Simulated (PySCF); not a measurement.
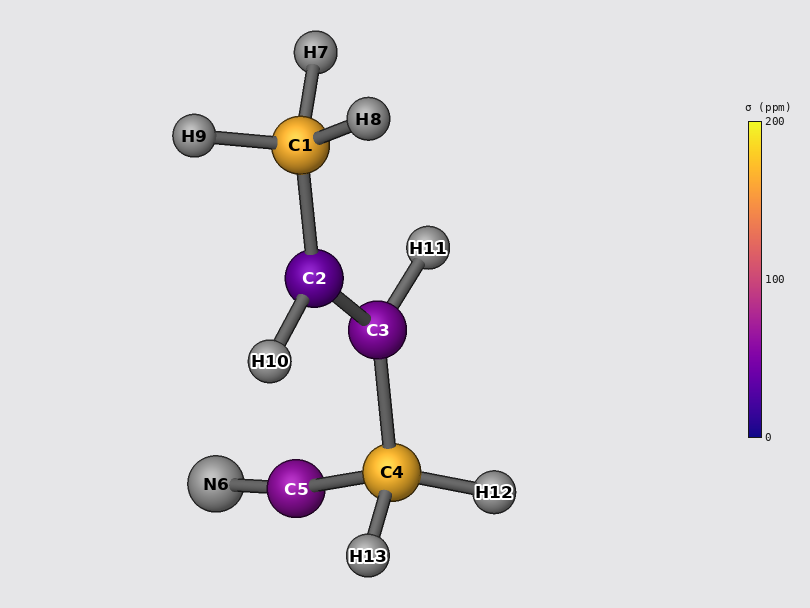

Atoms are coloured by their isotropic NMR shieldings (C only, the others grey). Geometry: a distorted geometry made from a computed GFN2-xTB structure, not a minimum. Method: GIAO PBE0/pcSseg-1 NMR shielding, non-relativistic, gas phase (PySCF 2.14.0).

List the isotropic NMR shieldings of the C atoms.

| atom | σ (ppm) |
| --- | --- |
| C1 | 166.8 |
| C2 | 40.9 |
| C3 | 55.3 |
| C4 | 169.3 |
| C5 | 61.2 |

The PBE0/pcSseg-1 NMR shielding run behind this (13 atoms in its input) took 11 s of wall time on one thread (processor not recorded).
